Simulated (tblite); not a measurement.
## Frequency calculation of C$_{2}$F$_{3}$N$_{2}$O$_{2}$S (charge −1)

- system: C$_{2}$F$_{3}$N$_{2}$O$_{2}$S, charge −1
- method: GFN2-xTB harmonic vibrations, gas phase (tblite 0.8.0)

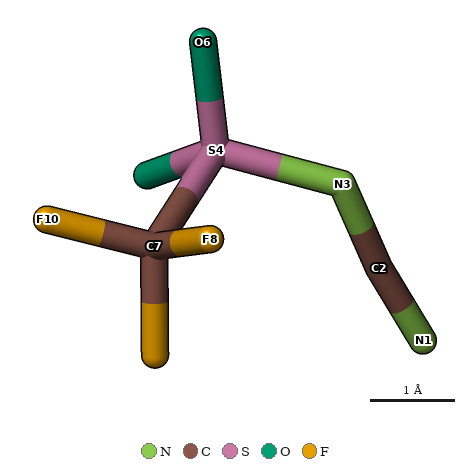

Fig. 1: The structure as given in the input (stick view, seen at a tilt; atoms are numbered from 1 in the order of the input).

**Input**
```
{"job": {"kind": "ir", "xc": "GFN2-xTB", "basis": "xTB"}, "charge": -1, "multiplicity": 1}
N      2.979122    -1.161313    -0.033739
C      2.121298    -0.463447     0.301581
N      1.221249     0.295331     0.822034
S      0.065462     0.942753     0.003039
O      0.317798     1.247483    -1.382436
O     -0.610361     1.938187     0.787983
C     -1.255251    -0.431131    -0.108009
F     -1.598627    -0.903963     1.100550
F     -0.850500    -1.482990    -0.834419
F     -2.381308     0.023744    -0.679111
```

The first line tells a small driver script what to run in tblite; the rest is the geometry in Å.

Machine: 1 CPU thread, shared host.

Run as:
```bash
OMP_NUM_THREADS=1 python <driver script> task.json out
```

**Log**
```
mode    cm-1     km/mol
  1      30.5      0.38
  2      46.4      2.58
  3     114.3      1.38
  4     119.3      7.72
  5     126.1      3.90
  6     244.9      1.21
  7     281.9      2.27
  8     295.4      1.61
  9     390.4     27.20
 10     437.5     87.81
 11     469.7      3.44
 12     474.3      1.18
 13     483.4      1.28
 14     500.8    406.12
 15     555.3     65.68
 16     647.9     10.55
 17     846.4    210.68
 18    1065.5     76.79
 19    1074.0    183.25
 20    1098.5    345.24
 21    1137.6    254.02
 22    1241.5    591.98
 23    1336.1    392.79
 24    2402.3    712.90
```

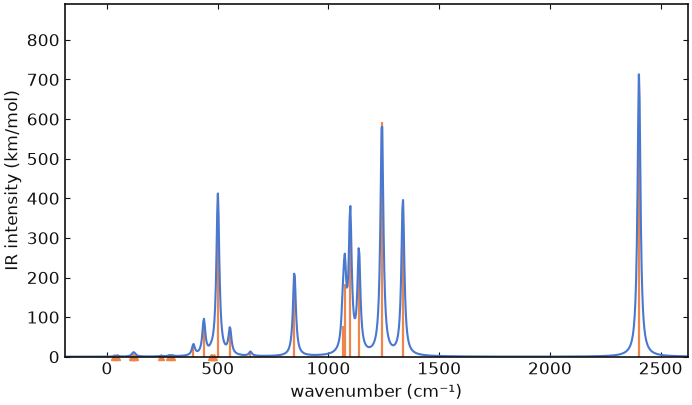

Fig. 2: Harmonic infrared spectrum, unscaled: sticks (degenerate modes added up, dark ones marked on the axis) with a Lorentzian envelope of 16 cm⁻¹ full width, scaled to the tallest stick. 24 modes from 30 to 2402 cm⁻¹, none imaginary. The strongest line is at 2402 cm⁻¹ (713 km/mol).

**Summary**

```json
{"quantity": "outcome", "value": "converged"}
{"quantity": "total energy", "value": "−977.8215 eV"}
{"quantity": "zero-point energy", "value": "22.0440 kcal/mol"}
{"quantity": "peak memory", "value": "0.18 GiB"}
```

Cost: the GFN2-xTB harmonic vibrations run behind this (10 atoms in its input) needed 0.49 s on one thread of Arm Neoverse N1. The machine was shared with other jobs, which can slow a run.
